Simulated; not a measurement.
## H-CC-F chair bilayer (AA) in a perpendicular field

Wanted: the out-of-plane response of the H-CC-F chair bilayer (AA). A positive field points along +c.

Calculated with an electronic-structure code; plane-wave DFT, PBEsol-D3(BJ), built-in PAW, in the first sound run; inputs show where later runs differ.

## (1) Starting point

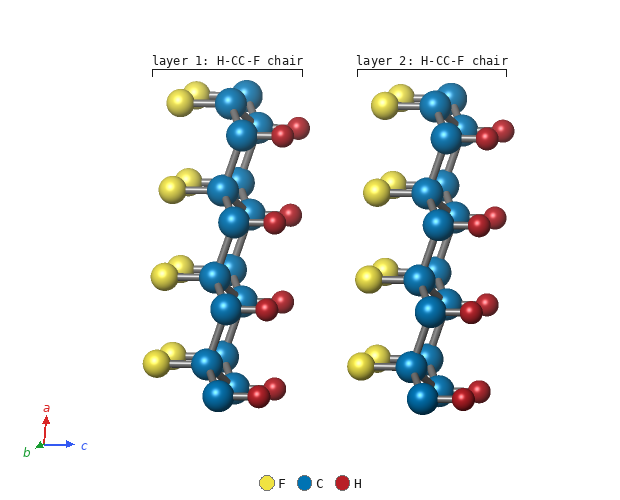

The starting structure, seen from the side, with the c axis across the page (fluorine yellow, carbon blue, hydrogen red). 4×2×1 cells are drawn.

The cell holds 8 atoms: 2 F, 4 C and 2 H. Its edges and angles: a = 2.508 Å, b = 2.508 Å, c = 26.313 Å, α = 90.0°, β = 90.0°, γ = 120.0°. Regions: layer 1: H-CC-F chair, 4 atoms (1 F, 2 C and 1 H); layer 2: H-CC-F chair, 4 atoms (1 F, 2 C and 1 H). Vacuum lies along c.

## (2) Relaxation

The starting cell is a guess, so the in-plane lattice and the atoms are relaxed first, with the slab cut off from its images along the normal. The program lengthens the vector along the normal by itself, so c and the volume that it reports differ from the typed ones.

File input.yaml:

```yaml
crystal:
  lattice:
    - [2.508, 0.0, 0.0]
    - [-1.254, 2.1719917127, 0.0]
    - [0.0, 0.0, 26.3133333333]
  atoms:
    - { symbol: F, position: [0.6666666667, 0.3333333333, 0.342031923] }
    - { symbol: C, position: [0.6666666667, 0.3333333333, 0.3925766405] }
    - { symbol: C, position: [0.3333333333, 0.6666666667, 0.411831771] }
    - { symbol: H, position: [0.3333333333, 0.6666666667, 0.4524955663] }
    - { symbol: F, position: [0.6666666667, 0.3333333333, 0.5475044337] }
    - { symbol: C, position: [0.6666666667, 0.3333333333, 0.5980491513] }
    - { symbol: C, position: [0.3333333333, 0.6666666667, 0.6173042817] }
    - { symbol: H, position: [0.3333333333, 0.6666666667, 0.657968077] }
  periodic: [true, true, false]
kpoints:
  mp_grid: { grid: [18, 18, 1] }
hamiltonian:
  xc: pbesol
  dispersion: d3bj
scf:
  occupations: { method: fermi_dirac, width: 0.05 }
  convergence: { dr2_threshold: 1.0e-09 }
relax:
  f_tol: 0.004
  max_steps: 90
  cell: {}
output:
  write_potential: true
  write_density: true
  volumetric_format: npy
```

Started as:

```bash
$ dft run input.yaml --threads 4 --pin off --max-ram 6144MiB --backend cpu --events-out ev --progress --plain --runs-dir out
```

Numbers of over 12 decimals in the logs are rounded to 6 here.

The log of the run:

```text
Warning: crystal.periodic: the lattice vector that does not repeat stood 0.000° off the slab's normal, 26.313 Å along it as the deck builds it. The run solves the slab on a vector along the normal, 40.427 Å long, with every atom where it was (on the deck's vector they left 18.00 Å outside them, and the widest stretch free of ions among them is 2.50 Å). A fractional position that the run reports is one of the run's ce [...]
Warning: relax.cell: scf.convergence.dr2_threshold = 1e-9 eV is looser than the 2.38536688762e-10 eV advised for a relaxation that steers and ends on the stress (1e-10 eV for each atom of the cell: 8, times the square of relax.cell.stress_2d_tol = 0.05 N/m over 18.3 Å (the atoms' height at the walk's start and 5 Å past either face), 2.730e-2 GPa, over a crystal's default 0.05). What an SCF threshold leaves in a stress goes as its square root, and in the free energy as the threshold itself, and one threshold admits the most on a small cell: [figures from the program's tests cut] Set scf.convergence.dr2_threshold to 2.38536688762e-10 eV or tighter. [rest of the remark cut]
crystal.periodic: the lattice vector that does not repeat stood 0.000° off the slab's normal, 26.313 Å along it as the deck builds it. The run solves the slab on a vector along the normal, 40.427 Å long, with every atom where it was (on the deck's vector they left 18.00 Å outside them, and the widest stretch free of ions among them is 2.50 Å). A fractional position that the run reports is one of the run's cell, which [...]
Engine: dft, aarch64-unknown-linux-gnu
Pseudopotentials: kind: paw
Pseudopotential: F, paw, valence charge 7, recommended cutoff 420 eV (normal), F.paw
Pseudopotential: C, paw, valence charge 4, recommended cutoff 420 eV (normal), C.paw
Pseudopotential: H, paw, valence charge 1, recommended cutoff 420 eV (normal), H.paw
Functional definition: PBEsol
  exchange = pbesol_x
  correlation = pbesol_c
Crystal: 8 atoms, lattice volume = 220.218 Å³
Basis set: ecut = 420 eV, 4305 PW (Γ), exchange–correlation on 36×36×576 points (8 copies of the dense FFT grid, shifted against one another)
Bands: 24, of which v1, the nominal top of the filled ones, is band 16 counted from 1 (15 counted from 0)
Symmetry: 6 space group operations
Space group: P3m1 (ITA 156), of the structure as read, at distance tolerance 6.0e-5 Å
k-points: 37 of 324 (time reversal used)
Non-local potential: F, projectors of the file, l = 0: 2, l = 1: 2, l = 2: 1
Non-local potential: C, projectors of the file, l = 0: 2, l = 1: 2, l = 2: 1
Non-local potential: H, projectors of the file, l = 0: 2, l = 1: 1
PAW form: soft (Blöchl's): semilocal exchange-correlation on the pseudo side does not see the compensation charge
PAW frozen core: F, regenerated for the run's functional, and the local potential with it (the file was generated under x = pbe(κ = 0.804, μ = 0.219515), c = pbe(β = 0.066725))
PAW frozen core: C, regenerated for the run's functional, and the local potential with it (the file was generated under x = pbe(κ = 0.804, μ = 0.219515), c = pbe(β = 0.066725))
PAW one-centre angular grid: F, 110 points (default); XC on 64 Gauss nodes
PAW one-centre angular grid: C, 110 points (default); XC on 64 Gauss nodes
PAW one-centre angular grid: H, 110 points (default); XC on 64 Gauss nodes
Initial density: superposition of atomic densities (neutral atoms: chi_scale 0, normalization atom), corrected by the library's trained network
Initial wavefunctions: pseudopotential atomic-orbital guess
Functional: x = pbesol(κ = 0.804, μ = 0.123457), c = pbesol(β = 0.046)
SCF iter   1: F=—  HF=-2617.839516 eV  |F-HF|=—  |Δ(HF+E_count)|=         —  Δρ=4.92e-3  dr2=3.66e-1  ethr=1.77e-3  ⟨swp⟩=12.0  Hψ=7412  notcnv=0  defer=29
preconditioner: auto → Resta (q_TF=auto, 1.978 Å⁻¹)  ε∞=1.7  [insulator: Δε(μ)=1.987 eV  Ē_g=17.353 eV  σ=0.050 eV  W_gap=1.00  n_scr=24 (ndim 8)  ℏωp=14.2 eV  f_vac=0.730  D(μ)=0.00/eV (n_scr^D=0)  ε∞_Penn≈1.7  vacuum switching on, ρ_ref=2.2e-2 e/Å³]
SCF iter   2: F=—  HF=-2617.908975 eV  |F-HF|=—  |Δ(HF+E_count)|=   6.95e-2  Δρ=1.02e-2  dr2=6.28e0  ethr=1.15e-3  ⟨swp⟩=4.1  Hψ=1805  notcnv=0  defer=104  recentre
preconditioner: auto → LDOS  [metal: Δε(μ)=0.045 eV  Ē_g=14.863 eV  σ=0.050 eV  W_gap=0.22  n_scr=24 (ndim 8)  ℏωp=13.7 eV  f_vac=0.732  D(μ)=0.82/eV (n_scr^D=10)  β→1.0]
SCF iter   3: F=—  HF=-2617.816042 eV  |F-HF|=—  |Δ(HF+E_count)|=   9.29e-2  Δρ=3.59e-3  dr2=2.92e-1  ethr=1.15e-3  ⟨swp⟩=3.5  Hψ=1726  notcnv=1  defer=75
SCF iter   4: F=—  HF=-2617.777864 eV  |F-HF|=—  |Δ(HF+E_count)|=   3.82e-2  Δρ=2.69e-3  dr2=1.75e-1  ethr=9.13e-4  ⟨swp⟩=2.3  Hψ=1371  notcnv=0  defer=86
SCF iter   5: F=—  HF=-2617.743446 eV  |F-HF|=—  |Δ(HF+E_count)|=   3.44e-2  Δρ=6.05e-4  dr2=4.16e-3  ethr=5.47e-4  ⟨swp⟩=4.3  Hψ=1561  notcnv=0  defer=90
SCF iter   6: F=—  HF=-2617.745255 eV  |F-HF|=—  |Δ(HF+E_count)|=   1.81e-3  Δρ=6.76e-4  dr2=3.99e-2  ethr=1.30e-5  ⟨swp⟩=3.9  Hψ=2396  notcnv=0  defer=96
SCF iter   7: F=—  HF=-2617.744280 eV  |F-HF|=—  |Δ(HF+E_count)|=   9.75e-4  Δρ=3.93e-4  dr2=1.32e-2  ethr=1.30e-5  ⟨swp⟩=2.6  Hψ=1325  notcnv=0  defer=96
SCF iter   8: F=—  HF=-2617.743902 eV  |F-HF|=—  |Δ(HF+E_count)|=   3.77e-4  Δρ=1.68e-4  dr2=2.36e-3  ethr=1.30e-5  ⟨swp⟩=1.9  Hψ=1264  notcnv=0  defer=97
SCF iter   9: F=—  HF=-2617.743835 eV  |F-HF|=—  |Δ(HF+E_count)|=   6.72e-5  Δρ=4.40e-5  dr2=7.64e-5  ethr=7.38e-6  ⟨swp⟩=1.8  Hψ=1090  notcnv=0  defer=97
SCF iter  10: F=—  HF=-2617.743843 eV  |F-HF|=—  |Δ(HF+E_count)|=   7.36e-6  Δρ=7.66e-6  dr2=9.95e-7  ethr=2.39e-7  ⟨swp⟩=2.2  Hψ=1188  notcnv=0  defer=97
SCF iter  11: F=—  HF=-2617.743878 eV  |F-HF|=—  |Δ(HF+E_count)|=   3.53e-5  Δρ=7.98e-6  dr2=3.62e-6  ethr=3.11e-9  ⟨swp⟩=3.3  Hψ=1719  notcnv=0  defer=97
SCF iter  12: F=—  HF=-2617.743878 eV  |F-HF|=—  |Δ(HF+E_count)|=   1.62e-7  Δρ=3.99e-6  dr2=4.11e-7  ethr=3.11e-9  ⟨swp⟩=2.4  Hψ=1162  notcnv=0  defer=97
SCF iter  13: F=—  HF=-2617.743878 eV  |F-HF|=—  |Δ(HF+E_count)|=   4.14e-8  Δρ=1.63e-6  dr2=1.13e-8  ethr=1.29e-9  ⟨swp⟩=2.1  Hψ=1110  notcnv=0  defer=97
SCF iter  14: F=—  HF=-2617.743878 eV  |F-HF|=—  |Δ(HF+E_count)|=   4.54e-8  Δρ=1.16e-6  dr2=1.38e-8  ethr=3.53e-11  ⟨swp⟩=3.3  Hψ=1644  notcnv=0  defer=97
SCF iter  15: F=—  HF=-2617.743878 eV  |F-HF|=—  |Δ(HF+E_count)|=   2.78e-9  Δρ=4.55e-7  dr2=3.67e-9  ethr=3.53e-11  ⟨swp⟩=2.7  Hψ=1294  notcnv=0  defer=97
SCF iter  16: F=—  HF=-2617.743878 eV  |F-HF|=—  |Δ(HF+E_count)|=   3.06e-9  Δρ=5.45e-7  dr2=5.22e-9  ethr=3.13e-12  ⟨swp⟩=10.9  Hψ=6049  notcnv=0
[...]
relax step   5: F+E_penalty+E_count = -2617.89285570 eV  Δ(F+E_penalty+E_count) = -2.976e-4 eV  max|allowed force component| = 9.816e-3 eV/Å  Δτ_max = 0.0011 Å  P = -0.073 N/m  Ω = 226.518 Å³  energy of the carried Pulay correction = -1.076e-2 eV  fix = [c, alpha, beta]  reactions: c -0.000 N/m  (8 SCF iters, accepted)
relax step   6: F+E_penalty+E_count = -2617.89294905 eV  Δ(F+E_penalty+E_count) = -9.335e-5 eV  max|allowed force component| = 1.114e-3 eV/Å  Δτ_max = 0.0011 Å  P = -0.002 N/m  Ω = 226.466 Å³  energy of the carried Pulay correction = -1.067e-2 eV  fix = [c, alpha, beta]  reactions: c -0.000 N/m  (8 SCF iters, accepted)
relax step   7: F+E_penalty+E_count = -2617.90564980 eV  Δ(F+E_penalty+E_count) = -1.270e-2 eV  max|allowed force component| = 4.198e-3 eV/Å  Δτ_max = 0.0000 Å  P = +0.448 N/m  Ω = 226.466 Å³  fix = [c, alpha, beta]  reactions: c +0.000 N/m  stress off target by 4.48e-1 N/m on what of the cell is left free  SCF on the basis re-selected at this cell (its energy is not comparable with the rows above)  (11 SCF iters)
relax step   8: F+E_penalty+E_count = -2617.90519313 eV  Δ(F+E_penalty+E_count) = +4.567e-4 eV  max|allowed force component| = 4.597e-3 eV/Å  Δτ_max = 0.0005 Å  P = +0.014 N/m  Ω = 226.809 Å³  energy of the carried Pulay correction = -5.778e-4 eV  fix = [c, alpha, beta]  reactions: c +0.000 N/m  (9 SCF iters, accepted)
relax step   9: F+E_penalty+E_count = -2617.90472575 eV  Δ(F+E_penalty+E_count) = +4.674e-4 eV  max|allowed force component| = 1.791e-1 eV/Å  Δτ_max = 0.0029 Å  P = -0.062 N/m  Ω = 226.803 Å³  energy of the carried Pulay correction = -5.672e-4 eV  fix = [c, alpha, beta]  (10 SCF iters, rejected (line search))
relax step  10: F+E_penalty+E_count = -2617.90517632 eV  Δ(F+E_penalty+E_count) = +1.681e-5 eV  max|allowed force component| = 1.079e-4 eV/Å  Δτ_max = 0.0004 Å  P = -0.001 N/m  Ω = 226.820 Å³  energy of the carried Pulay correction = -5.952e-4 eV  fix = [c, alpha, beta]  reactions: c -0.000 N/m  (9 SCF iters, accepted)
iter 1 solved again at ethr=4.15e-7 eV; its pass at ethr=3.10e-3 eV (dr2=1.33e-4 eV) is discarded
SCF iter   1: F=—  HF=-2617.905451 eV  |F-HF|=—  |Δ(HF+E_count)|=         —  Δρ=2.41e-5  dr2=5.86e-6  ethr=4.15e-7  ⟨swp⟩=5.3  Hψ=11157  notcnv=0
preconditioner: auto → LDOS  [metal: Δε(μ)=0.032 eV  Ē_g=15.121 eV  σ=0.050 eV  W_gap=0.15  n_scr=24 (ndim 8)  ℏωp=13.5 eV  f_vac=0.738  D(μ)=0.47/eV (n_scr^D=6)  β→1.0]
SCF iter   2: F=—  HF=-2617.905738 eV  |F-HF|=—  |Δ(HF+E_count)|=   2.87e-4  Δρ=7.67e-6  dr2=2.01e-6  ethr=1.83e-8  ⟨swp⟩=3.0  Hψ=1587  notcnv=0
SCF iter   3: F=—  HF=-2617.905755 eV  |F-HF|=—  |Δ(HF+E_count)|=   1.68e-5  Δρ=3.53e-6  dr2=5.58e-7  ethr=6.27e-9  ⟨swp⟩=1.4  Hψ=927  notcnv=0
SCF iter   4: F=—  HF=-2617.905761 eV  |F-HF|=—  |Δ(HF+E_count)|=   6.96e-6  Δρ=2.34e-6  dr2=3.28e-7  ethr=1.74e-9  ⟨swp⟩=1.6  Hψ=985  notcnv=0
SCF iter   5: F=—  HF=-2617.905763 eV  |F-HF|=—  |Δ(HF+E_count)|=   1.53e-6  Δρ=1.26e-6  dr2=6.71e-8  ethr=1.03e-9  ⟨swp⟩=1.3  Hψ=902  notcnv=0
SCF iter   6: F=—  HF=-2617.905763 eV  |F-HF|=—  |Δ(HF+E_count)|=   1.34e-7  Δρ=5.91e-7  dr2=2.13e-8  ethr=2.10e-10  ⟨swp⟩=1.7  Hψ=1005  notcnv=0
SCF iter   7: F=—  HF=-2617.905763 eV  |F-HF|=—  |Δ(HF+E_count)|=   1.52e-7  Δρ=2.49e-7  dr2=3.38e-9  ethr=6.67e-11  ⟨swp⟩=1.7  Hψ=997  notcnv=0
SCF iter   8: F=-2617.905763 eV  HF=-2617.905763 eV  |F-HF|=9.26e-9  |Δ(HF+E_count)|=   1.99e-7  Δρ=5.49e-8  dr2=8.42e-12  ethr=3.13e-12  ⟨swp⟩=17.0  Hψ=7608  notcnv=0
SCF 11 converged in 8 iterations: F = -2617.905763 eV  dr2 = 8.42e-12
relax step  11: F+E_penalty+E_count = -2617.90576326 eV  Δ(F+E_penalty+E_count) = -5.869e-4 eV  max|allowed force component| = 1.994e-4 eV/Å  Δτ_max = 0.0000 Å  P = +0.009 N/m  Ω = 226.820 Å³  fix = [c, alpha, beta]  reactions: c +0.000 N/m  stress off target by 9.50e-3 N/m on what of the cell is left free  SCF on the basis re-selected at this cell (its energy is not comparable with the rows above)  (8 SCF iters)
basis re-selected at this cell: Δ(F+E_penalty+E_count) = -5.869e-4 eV, ΔP = +0.010 N/m vs the last step (what re-selecting the basis moved, of the pressure what is left beyond the Pulay correction that the steps carried, after the strain that the cell walked since its last selection, with what the two solves' SCF thresholds leave and, on support functions, any second-order correction that the steps lacked; it is no m [...]
WARN: The output density's exchange-correlation potential varies sharply where the density is thin. Do not read a vacuum level from v_tot or v_xc, or from such a field of the output density. On a cell that repeats whose density bears no net charge and no dipole along the vacuum's axis use v_es (v_loc + v_h of the components); under efield.dipole_correction with no amplitude use v_es + v_field, which holds any externa [...]
SCF converged after 8 iterations
Free energy (F): -2617.905763 eV
Harris-Foulkes:  -2617.905763 eV  (|F-HF|=9.26e-9)
Internal energy: -2617.902019 eV  (E = F + TS)
E sigma→0 (E₀):  -2617.903891 eV
Entropy (-TS):   -0.003744 eV (-0.468 meV/atom)
Fermi energy:    -5.080516 eV
--- Per-component energies (eV) ---
  E_band       = -493.054213
  E_kinetic    = 802.875795
  E_local      = -116430.078256  (includes V_loc(G=0)·N_el)
  E_nonlocal   = 257.739097
  E_hartree    = 57749.326023
  E_xc         = -365.360669
  E_vxc        = -462.659352  (∫ρ·V_xc dr)
  E_paw        = -769.320659  (= ΣΔE_a)
  E_vpaw       = -159.585188  (= ΣTr[D̂ρ^β])
  E_aug_tail   = 0.001389  (compensation charges beyond the density's cutoff)
  E_ewald      = 56137.124212
  E_disp       = -0.378238  (pairwise vdW)
  E_core_change = 0.169287  (= ΣΔE_core)
  E_smearing   = -0.003744  (= −TS)
  E_closure    = -0.000000  (closes the sum)
  Σ components = -2617.905763   (vs F -2617.905763, Δ=0.00e0)
--- Forces (eV/Å), atoms counted from 1 ---
  atom   1  F      0.00000000     0.00000000    -0.00011205
  atom   2  C      0.00000000    -0.00000000    -0.00013762
  atom   3  C      0.00000000     0.00000000     0.00015511
  atom   4  H      0.00000000    -0.00000000    -0.00002086
  atom   5  F     -0.00000000     0.00000000    -0.00003090
  atom   6  C      0.00000000    -0.00000000    -0.00006110
  atom   7  C      0.00000000     0.00000000     0.00019972
  atom   8  H      0.00000000    -0.00000000     0.00001034
  max |Σ_I F_I| component: 2.64e-6 eV/Å
--- 2D stress c σ (N/m, compression-positive) ---
        0.009496       0.000000      -0.000000
       -0.000000       0.009496      -0.000000
       -0.000000      -0.000000       0.000000
  P = ½ c Tr σ = 0.0095 N/m
--- Band table (eV; the first three rows and the last of 37) ---
  k-point 0: bands = [... 12 lower, -8.2129, -8.2129, -5.2129, -4.9812, -4.9812, -3.5424, -2.6807, -1.6049, ... 4 higher]
  k-point 1: bands = [... 12 lower, -8.3272, -8.2743, -5.2394, -5.1135, -5.0795, -3.4397, -2.5753, -1.5045, ... 4 higher]
  k-point 2: bands = [... 12 lower, -8.5806, -8.4515, -5.8690, -5.3292, -4.8340, -3.1448, -2.2787, -1.2616, ... 4 higher]
  k-point 36: bands = [... 12 lower, -11.0378, -10.7280, -8.5776, -7.5488, -0.2150, 0.2861, 2.2476, 3.2223, ... 4 higher]
  the weakly bound empty levels are not read free of the cell's end (no_gap_told)
--- Relaxed structure (9 steps of the walk, 8 accepted, 2 SCFs on fresh bases) ---
  F+E_penalty+E_count = -2617.90576326 eV   max|allowed force component| = 1.994e-4 eV/Å   (the final SCF, on the basis selected at the relaxed cell)
  cell:  # Å, volume = 226.8196 Å³
    - [2.545312, 0, 0]
    - [-1.272656, 2.204305, 0]
    - [0, 0, 40.426667]
  atoms:
    - { symbol: F, position: [0.666667, 0.333333, 0.225625] }
    - { symbol: C, position: [0.666667, 0.333333, 0.259394] }
    - { symbol: C, position: [0.333333, 0.666667, 0.271276] }
    - { symbol: H, position: [0.333333, 0.666667, 0.298627] }
    - { symbol: F, position: [0.666667, 0.333333, 0.352176] }
    - { symbol: C, position: [0.666667, 0.333333, 0.386194] }
    - { symbol: C, position: [0.333333, 0.666667, 0.397834] }
    - { symbol: H, position: [0.333333, 0.666667, 0.425300] }
```

It took 72 s on 4 threads of Arm Neoverse V1, shared host; peak memory 0.6 GiB.

The steps of the relaxation:

```
step  energy less that of the first step (eV)  largest force component (eV/Å)  volume (Å³)
   1                                   0.0000                          2.0828       220.22
   2                                  -0.1257                          0.8875       225.55
   3                                  -0.1477                          0.2302       226.47
   4                                  -0.1487                          0.0318       226.66
   5                                  -0.1490                          0.0098       226.52
   6                                  -0.1491                          0.0011       226.47
  7*                                  -0.1618                          0.0042       226.47
   8                                  -0.1613                          0.0046       226.81
   9                                  -0.1608                          0.1791       226.80
  10                                  -0.1613                          0.0001       226.82
 11*                                  -0.1619                          0.0002       226.82
```

Relaxation steps marked * repeat the geometry before them on a plane-wave basis chosen anew for their cell, so energy and pressure can jump there. Relaxation step 9 was tried and not accepted.

Forces are held to the 6 operations that the run works with; a distortion that breaks them can't arise in this run.

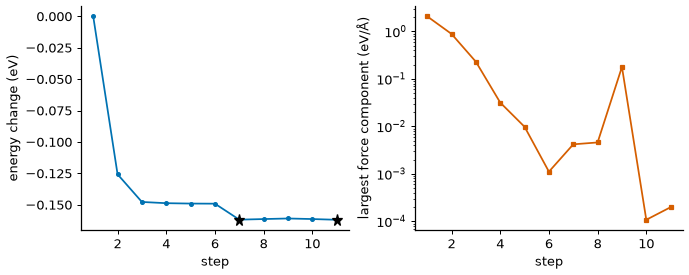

Energy and largest force along the relaxation. Stars mark steps on a basis chosen anew.

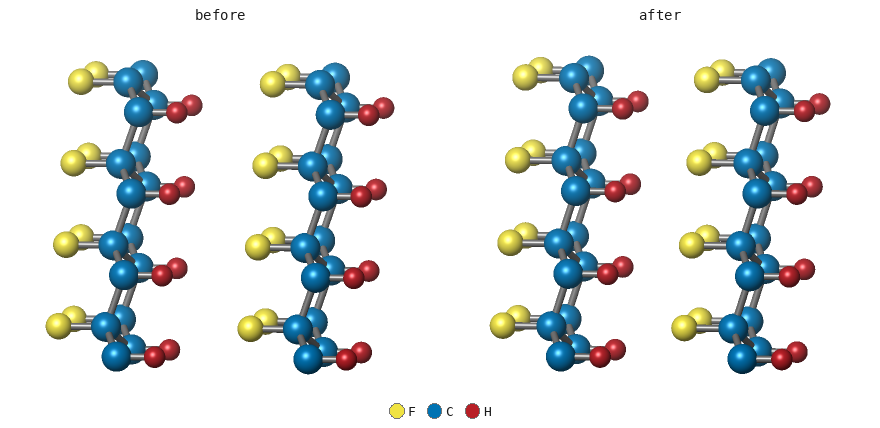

Before and after, at one scale.

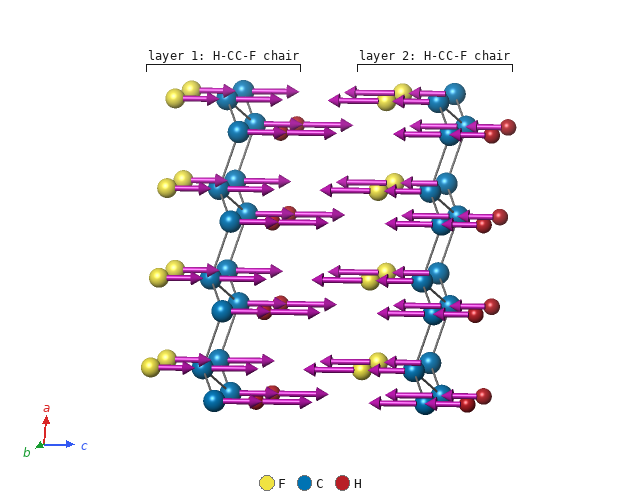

Displacements in the relaxation, exaggerated, measured against the changing cell; the longest in the cell stands for 0.17 Å. 4×2×1 cells are drawn.

```
cell as run  before  after  change
      a (Å)   2.508  2.545  +1.5 %
      b (Å)   2.508  2.545  +1.5 %
```

The atoms that moved most (Å, along periodic axes as changes of fractional coordinates times the final cell, across vacuum about the mean position):

```
atom     dx     dy      dz  length
  F5  0.000  0.000  -0.169   0.169
  H4  0.000  0.000   0.166   0.166
  C7  0.000  0.000  -0.160   0.160
  C2  0.000  0.000   0.156   0.156
  C3  0.000  0.000   0.130   0.130
  C6  0.000  0.000  -0.124   0.124
  F1  0.000  0.000   0.121   0.121
  H8  0.000  0.000  -0.120   0.120
```

This step gave:

```yaml
energy_at_zero_smearing: -2617.9039 eV
```

The lattice constant a goes from 2.508 to 2.545 Å.

[end of part 1 of 4]

[Logs are printed without paths, hosts, clocks, repeated set-up lines and the standing remarks that a program may print on its own settings, such as how far it seeks lower states.]

[Hosts, paths, dates, database ids (printed as entryN), source tags and the programs' standing remarks are cut or masked in the printed files.]

[Maps of the electrostatic potential energy from the program leave out the sawtooth potential of an applied field or a dipole correction, so their vacuum need not be flat; planar profiles and work functions include it.]
